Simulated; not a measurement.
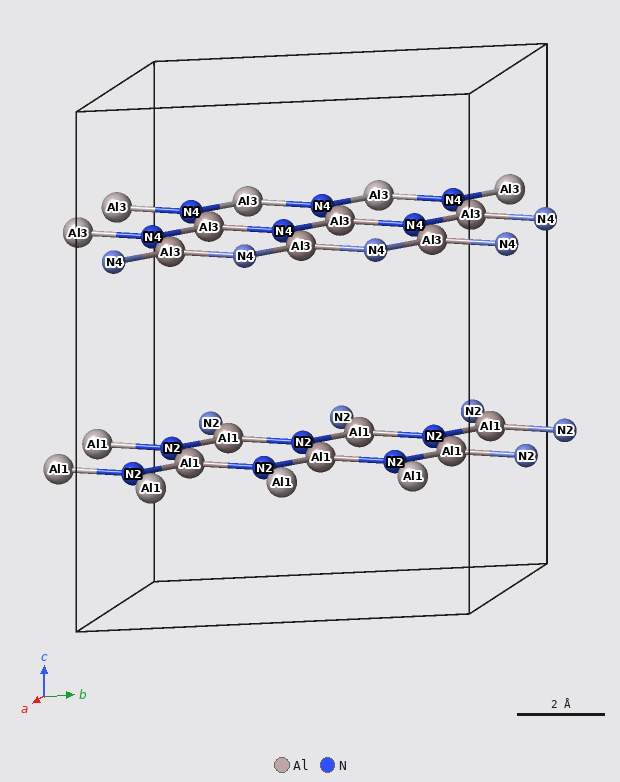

Fig. 1: The structure as given in the input (ball-and-stick view of the 2 × 3 repeat of the cell, with the vacuum cut short, seen slightly off an axis; neighbours outside the cell are drawn fainter; atoms are numbered from 1 in the order of the input). An atom can appear more than once, as a periodic image.

## Single-point calculation, with input and output: AlN

- system: AlN (slab, 4 atoms in the cell)
- method: DFT, PBE, dispersion d3bj, plane waves, PAW, PAW set soft_1

### Input file
```yaml
crystal:
  lattice:
    - [3.121085046, 0.0, 0.0]
    - [-1.560542523, 2.7029389372, 0.0]
    - [0.0, 0.0, 17.5]
  atoms:
    - { symbol: Al, position: [0.3333333333, 0.6666666667, 0.2571428571] }
    - { symbol: "N", position: [0.6666666667, 0.3333333333, 0.2571428571] }
    - { symbol: Al, position: [0.8333333333, 0.6666666667, 0.56] }
    - { symbol: "N", position: [1.1666666667, 0.3333333333, 0.56] }
basis:
  ecutwfc: "520 ev"
kpoints:
  mp_grid: { grid: [9, 9, 1] }
hamiltonian:
  xc: pbe
  pseudopotentials: { kind: paw, paw: { folder: soft_1 } }
  dispersion: d3bj
scf:
  occupations: { method: gaussian, width: 0.05 }
  max_iter: 60
output:
  forces: true
  eigenvalues: true
efield:
  axis: 3
  dipole_correction: true
  ramp_width: 0.04
```

Run on 1 thread of Arm Neoverse V1, 24 GiB of memory available, shared host.

Launch command:
```bash
dft run input.yaml --threads 1 --pin off --max-ram 3072MiB --backend cpu --events-out ev --progress --plain --runs-dir out
```

### Output
```
Error: YAML parse error: error: line 12 column 12: unknown unit factor `ev` — a unit is read by its exact case: `eV` is a unit here, `ev` is not
  --> <input>:12:12
   |
10 |     - { symbol: "N", position: [1.1666666667, 0.3333333333, 0.56] }
11 | basis:
12 |   ecutwfc: "520 ev"
   |            ^ unknown unit factor `ev` — a unit is read by its exact case: `eV` is a unit here, `ev` is not
13 | kpoints:
14 |   mp_grid: { grid: [9, 9, 1] }
   |
```

### What the run reported

| quantity | value |
| --- | --- |
| outcome | refused by the program |

### Diagnosis

A setting was made wrong on purpose: a cutoff in the wrong unit (`basis.ecutwfc`). The program refused the input: “YAML parse error: error: line 12 column 12: unknown unit factor `ev` — a unit is read by its exact case: `eV` is a unit here, `ev` is not --> <input>:12:12 | 10 | - { symbol: "N", position: [1.1666666667, 0.3333333333, 0.56] } 11 | basis: 12 | ecutwfc: "520 ev" | ^ unknown unit factor `ev` — a unit is read by its …”

Timing: the run behind this (4 atoms in its input) lasted 0.02 s of wall time on one thread of Arm Neoverse V1. The machine was shared with other jobs. The program was a development build.
